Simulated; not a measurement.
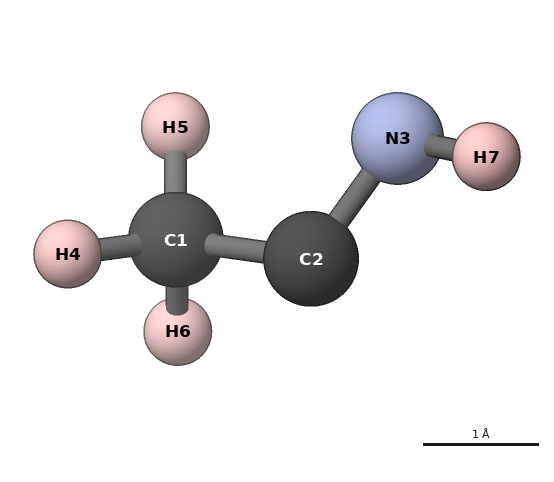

Orthographic view with a scale bar. State: charge −1, singlet. The geometry was computed by an optimisation with PBE0-D4/def2-TZVPD. No frequency run is at hand to confirm it as a minimum.

Write Cartesian coordinates in Å in the frame of the picture: x to the right, y up, z towards the viewer, origin at the mean of the atomic positions.

```xyz
7
C2H4N
C   -0.70  -0.21  -0.40
C    0.48  -0.38   0.55
N    1.23   0.67   0.56
H   -1.64  -0.34   0.15
H   -0.70   0.77  -0.91
H   -0.68  -1.01  -1.15
H    2.01   0.51   1.21
```

The PBE0-D4/def2-TZVPD relaxation behind this (7 atoms in its input) needed 15 s of wall time on 2 threads of Arm Neoverse V1. The host was shared, and the program was a development build.
